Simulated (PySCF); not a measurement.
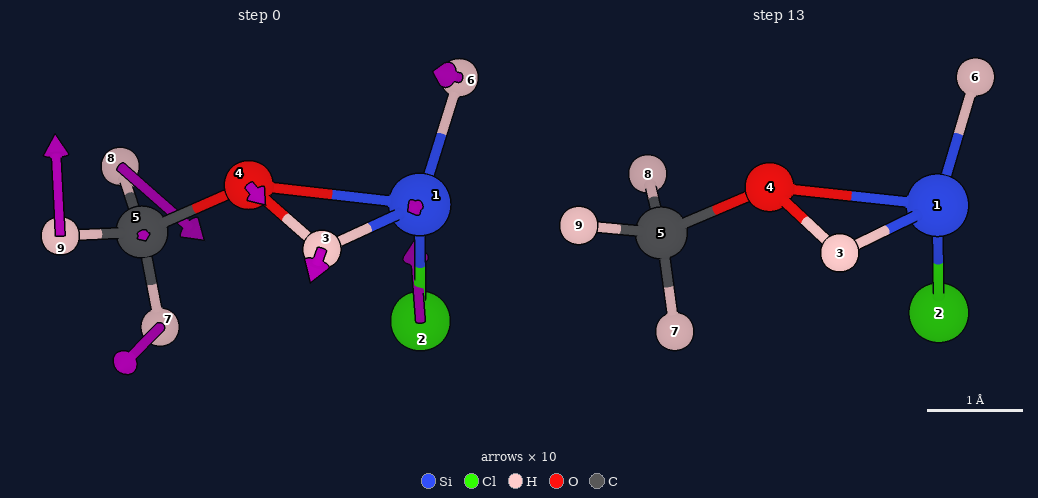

The structure of CH5ClOSi before (left) and after (right) a relaxation, at one scale. The purple arrows give the displacements, 10 times their true length.

The picture is a ball-and-stick view, seen from a free direction.

The reaction that was planned forms Si1–H3, Si1–O4 and breaks H3–O4 (atoms numbered from 1 in input order).

Theory: RKS PBE0-D4/def2-TZVP, partitioned rational-function steps on a Bofill-updated Hessian in PySCF 2.14.0. 

### Summarise the run.

The largest move after the best rigid fit is that of H7, 0.13 Å. Largest moves by element: H 0.13 Å, Cl 0.10 Å, O 0.03 Å, Si 0.02 Å, C 0.01 Å. Among the contacts that change: Si1–O4 1.858 → 1.830 Å, H3–O4 1.282 → 1.256 Å, Si1–Cl2 2.098 → 2.083 Å, C5–H7 1.103 → 1.092 Å. The energy falls by 0.015 eV in 13 geometry steps.

Time and hardware: the PySCF run behind this (9 atoms in its input) took 65 s (wall time) on 4 threads of AMD EPYC 9R45. The host was shared, so the time is rough.
